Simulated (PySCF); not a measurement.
Ar: atomic calculation

- system: Ar, configuration 1s2 2s2 2p6 3s1 3p6 4p1, multiplicity 3.
- method: unrestricted r2SCANh, aug-cc-pV(Q+d)Z plus 1 even-tempered diffuse shell per l, non-relativistic, point nucleus (PySCF)

### Summary

- outcome: converged
- total energy: −526.464435 hartree
- kinetic energy: 525.367411 hartree
- ⟨S²⟩: 2.004
- ⟨L²⟩: 2.00
- SCF iterations: 6
- hardware: 1 CPU thread, shared host
- CPU time: 37 s (integrals apart)

### Notes

The driver held the occupations shell by shell, and empty s levels lie below the filled 4p. This is not the ground configuration of the species. Limits: unstable response matrix: no polarizability.

### Input file
```python
from pyscf import gto, scf, dft, mp, cc
import basis_set_exchange as bse
mol = gto.M(atom="Ar 0 0 0", charge=0, spin=2, symmetry="D2h",
            basis=gto.basis.parse(bse.get_basis("aug-cc-pV(Q+d)Z", elements=["Ar"], fmt="nwchem", augment_diffuse=1)))
mf = dft.UKS(mol, xc="HYB_MGGA_XC_R2SCANH")
mf.irrep_nelec = {'Ag': (3, 2), 'B1u': (2, 2), 'B2u': (3, 2), 'B3u': (2, 2)}
mf.kernel()
```

The script is an equivalent of what the driver set up; the driver started from orbitals of its own, so the log can be shorter than this script's would be, and it computed the properties (radii, ⟨L²⟩, response) afterwards. It held the occupations shell by shell, which the script's counts by irreducible representation don't always enforce.

### Output (extracts)
```
damping factor = 0
level_shift factor = 0
DIIS = <class 'pyscf.scf.diis.CDIIS'>
diis_start_cycle = 1
diis_space = 10
diis_damp = 0
SCF conv_tol = 1e-09
SCF conv_tol_grad = None
number electrons alpha = 10  beta = 8
XC functionals = HYB_MGGA_XC_R2SCANH
    M. Bursch, H. Neugebauer, S. Ehlert, and S. Grimme.,  J. Chem. Phys. 156, 134105 (2022)
cycle= 1 E= -526.464251380687  delta_E= -0.00361  |g|= 0.0182  |ddm|= 0.304
cycle= 2 E= -526.464406484124  delta_E= -0.000155  |g|= 0.0088  |ddm|= 0.0724
cycle= 3 E= -526.464434064817  delta_E= -2.76e-05  |g|= 0.0016  |ddm|= 0.0335
cycle= 4 E= -526.464435154976  delta_E= -1.09e-06  |g|= 0.000259  |ddm|= 0.00608
cycle= 5 E= -526.464435236213  delta_E= -8.12e-08  |g|= 6.7e-06  |ddm|= 0.00191
cycle= 6 E= -526.464435236275  delta_E= -6.24e-11  |g|= 6.86e-07  |ddm|= 4.1e-05
converged SCF energy = -526.464435236275  <S^2> = 2.0037194  2S+1 = 3.0024786
```

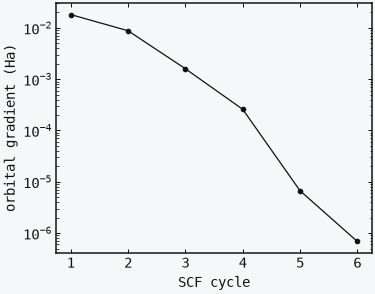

Convergence: orbital gradient against the SCF cycle. The residual falls at every step. It goes from 0.018 to 6.9×10⁻⁷ in 6 steps.

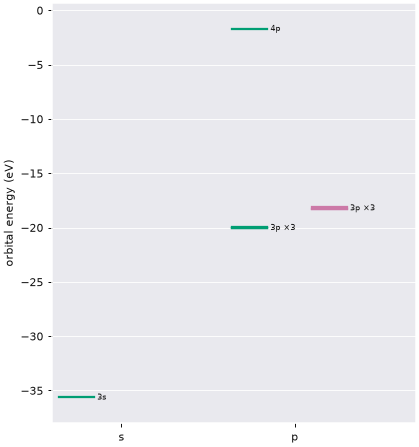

Orbital energies of the mean field, from the top down to −35.6 eV, by angular momentum, α spin at the left of each column and β at the right; ×n counts the orbitals under one label. Empty levels that the record names by l alone aren't drawn. The highest filled orbital is 4p α at −1.70 eV, the lowest empty one s β at −32.1 eV.
